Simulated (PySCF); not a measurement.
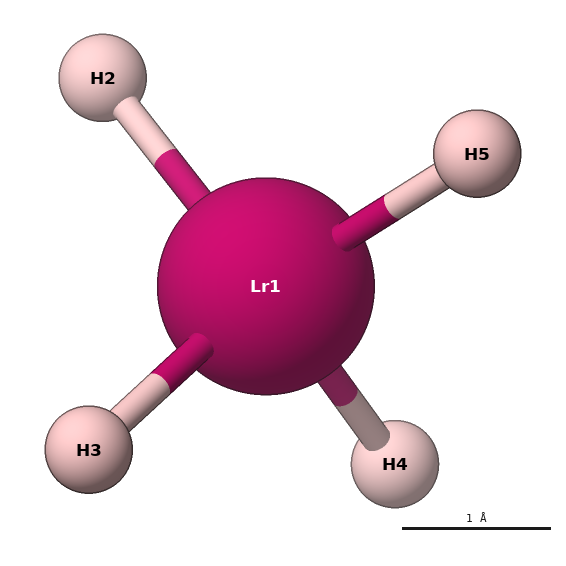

The view is orthographic, and the bar gives the scale. The species has charge −1 and is a spin singlet. The computed structure is the end point of a PBE0/RSC97/def2-TZVP with core potentials optimisation.

Give an XYZ file in the frame of the picture: x to the right, y up, z towards the viewer, origin at the mean of the atomic positions.

```xyz
5
LrH4
Lr   0.00   0.00   0.00
H   -1.11   1.41  -0.95
H   -1.20  -1.11   1.20
H    0.88  -1.21  -1.38
H    1.43   0.90   1.12
```

The search tried a few shapes and spins; others may lie lower.

Time and hardware: the run behind this (5 atoms in its input) took 36 s of wall time on 4 threads of Intel Xeon Platinum 8259CL (Skylake/Cascade Lake). The host was shared, so the time is rough.
